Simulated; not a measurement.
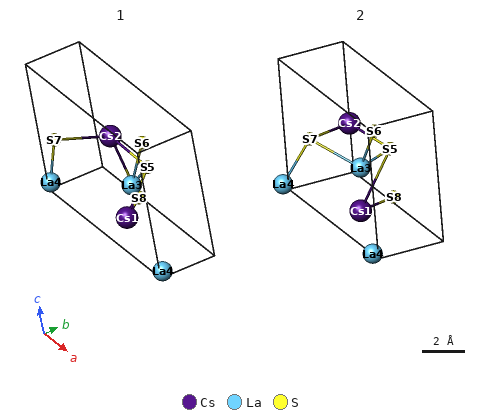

Two geometries of crystalline CsLaS₂ (built on the GaCuS2-122 type type), drawn at one scale. One is the start of a relaxation, the other its converged end. A ball-and-stick model of the cell of the calculation, reduced to other axes, seen slightly off an axis. Lengths and directions refer to the drawn axes.

These are results of an electronic-structure code, DFT, PBEsol, plane waves, PAW, not measurements. Set-up: plane-wave cutoff 420 eV; k-point mesh 4 × 4 × 4; occupations fermi dirac; smearing width 0.05 eV; no spin polarisation; cell and atoms relaxed; force threshold 0.01 eV/Å; at most 120 steps.

Which one is relaxed?

Structure 2 is the relaxed one. Case: shaken. The atom that moves furthest relative to the cell is S5 (0.77 Å roughly along [2 −1 3]). By element the largest moves are S 0.77 Å, Cs 0.62 Å, La 0.44 Å. The drawn cell changes as follows: a 7.315 → 5.720 Å (−21.8 %), b 7.378 → 7.873 Å (+6.7 %), c 7.388 → 8.001 Å (+8.3 %), α 116.0° → 119.5°, β 115.6° → 111.0°, γ 96.3° → 90.0°; the volume changes by −4.8 %. Some distances before and after: La4–S8 4.542 → 2.895 Å, Cs2–S6 6.019 → 4.452 Å, La3–S7 4.428 → 2.895 Å, Cs2–S5 4.634 → 3.310 Å. New bonds form: La3–S7 (4.43 → 2.90 Å), La4–S8 (4.54 → 2.90 Å). Bond angles that change, for instance: Cs2–S7–La3 132.3° → 95.4°, Cs2–S8–La3 132.9° → 167.1°, Cs1–S7–La4 134.1° → 167.2°. Within 0.06 Å the space group is P1 at the start and Ima2 at the end; at a tighter tolerance small leftover displacements or strains of the cell lower it. Over 21 accepted moves (25 points after the start) the energy falls by 2.754 eV per cell of the calculation. Largest force component: 4.1 eV/Å at the start, 0.0043 eV/Å at the end. The pressure goes from 0.90 to −0.01 GPa. The line search rejected the trial steps at points 7, 12 of the run. The SCF was repeated twice at an unchanged geometry on a basis and grid sized afresh for the cell, which shifted the energy by 4.1 meV per cell of the calculation at most. Cost: 11 min on 4 threads of Intel(R) Xeon(R) Processor @ 2.50GHz (Skylake/Cascade Lake), on a shared host, peak memory 0.9 GiB.
